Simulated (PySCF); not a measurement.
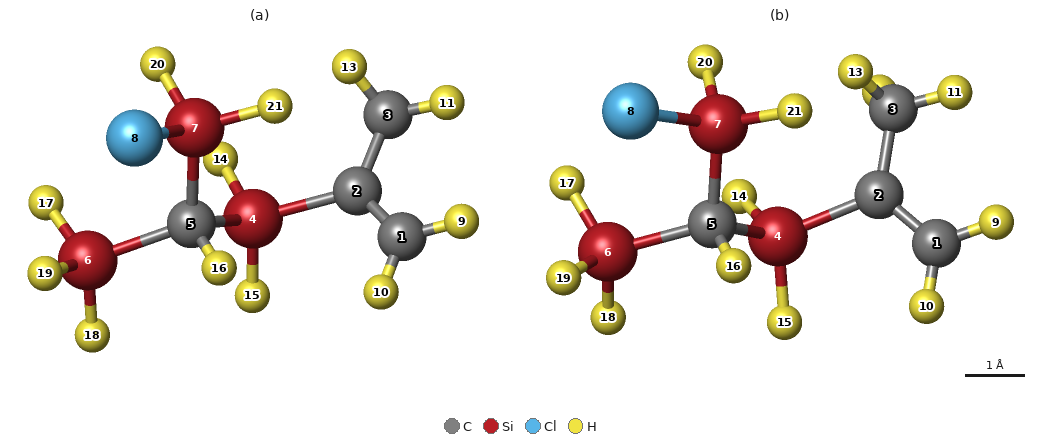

The structure of C4H13ClSi3 before (left) and after (right) a relaxation, at one scale.

Style: ball-and-stick. Shown from a free direction.

The start comes from GFN2-xTB.

All numbers below come from PBE0-D3(BJ)/def2-SVP geometry optimisation, gas phase (PySCF). 

Summarise the run.

Answer. Over 18 geometry steps the energy falls by 4.55 kcal/mol. Largest force component: 0.99 eV/Å at the start, 0.0052 eV/Å at the end. An H atom moves most after the best rigid fit: 0.79 Å. Largest moves by element: H 0.79 Å, Cl 0.75 Å, C 0.47 Å, Si 0.35 Å. Among the contacts that change: Cl–Si 2.021 → 2.079 Å, C–Si 1.896 → 1.863 Å, H–Si 1.465 → 1.497 Å, C–H 1.080 → 1.097 Å. Among the angles between lasting bonds that change: C–C–Si 121.6° → 118.4°, C–Si–C 109.5° → 112.7°, C–C–Si 117.4° → 119.6°. Among other motions, groups turn about C–Si by about 35°.

The PBE0-D3(BJ)/def2-SVP geometry optimisation behind this (21 atoms in its input) needed 8.7 min of wall time on one thread (processor not recorded).
